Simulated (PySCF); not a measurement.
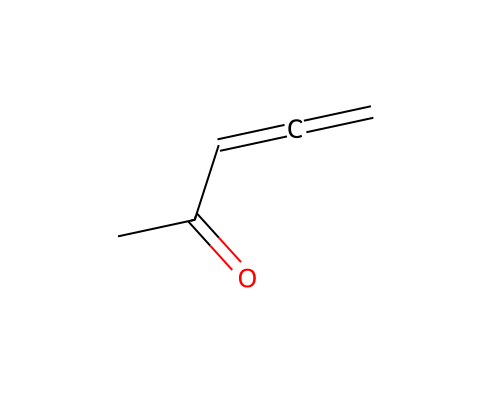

Structural formula above. The geometry was computed by an optimisation with PBE0-D3(BJ)/def2-SVP. No frequency run is at hand to confirm it as a minimum.

Describe the 3D structure.

It has 12 atoms: 5 carbon, 6 hydrogen and 1 oxygen (C₅H₆O). SMILES: `C=C=CC(C)=O`. It has no ring. Among its groups: ketone. Coordination: 3 C trigonal planar; 1 C linear; 1 C tetrahedral.

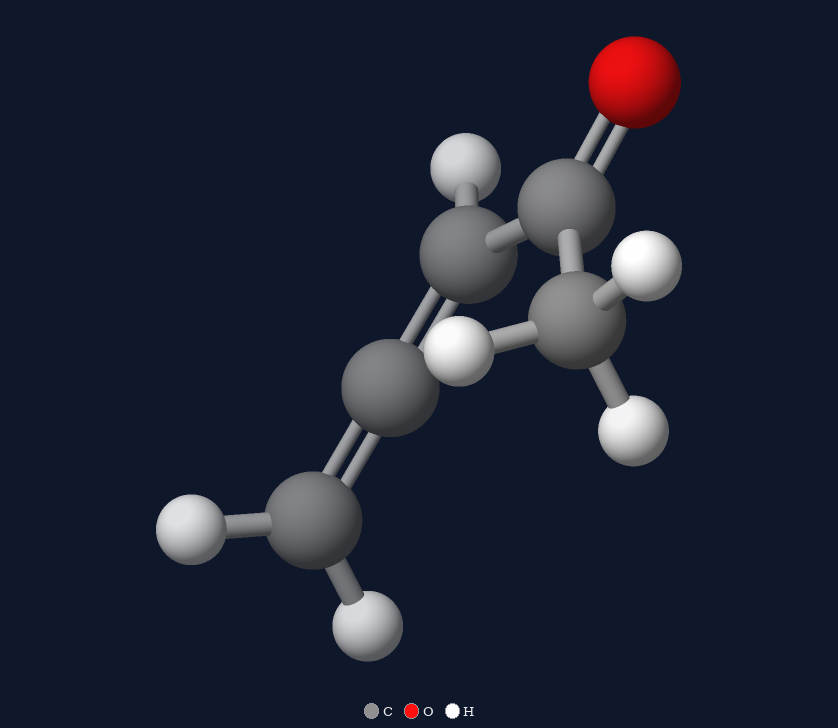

Cost: the PBE0-D3(BJ)/def2-SVP geometry optimisation behind this (12 atoms in its input) needed 37 s on one thread (processor not recorded).
